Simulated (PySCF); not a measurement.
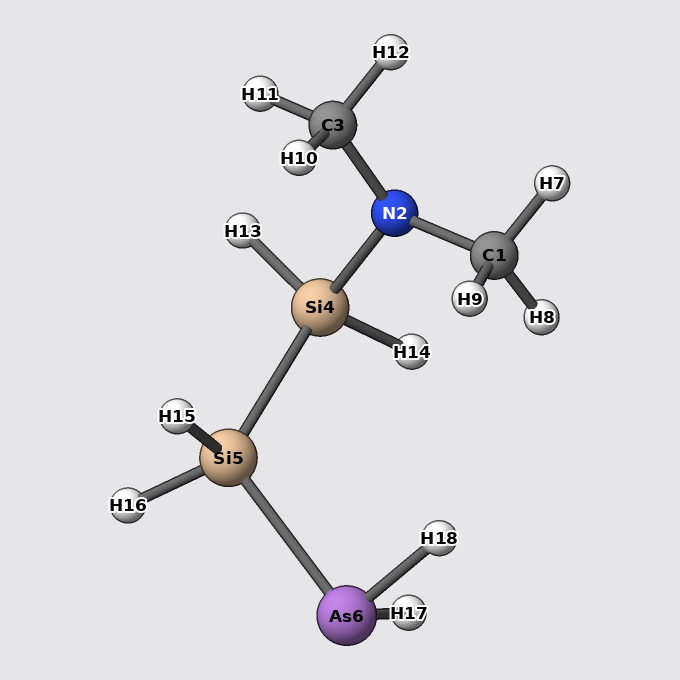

The questions are on IAO charges. The geometry was computed by an optimisation with GFN2-xTB. No frequency run is at hand to confirm it as a minimum. Level of theory: PBE0/pcSseg-1, gas phase (PySCF 2.14.0).

List the IAO charges.

```tsv
atom	value (e)
C1	−0.30
N2	−0.49
C3	−0.30
Si4	0.61
Si5	0.17
As6	−0.02
H7	0.14
H8	0.14
H9	0.11
H10	0.11
H11	0.14
H12	0.14
H13	−0.11
H14	−0.12
H15	−0.09
H16	−0.09
H17	−0.02
H18	−0.02
```

The geometry is semi-empirical. Around As, Si such bond lengths and angles can be off by a tenth of an ångström or more and by several degrees, and values that hang on the shape move with them.

Time and hardware: the PBE0/pcSseg-1 NMR shielding run behind this (18 atoms in its input) took 2.3 min on one thread of Intel Xeon at 2.5 GHz, with a peak memory of 0.85 GiB. The host was shared with other jobs.
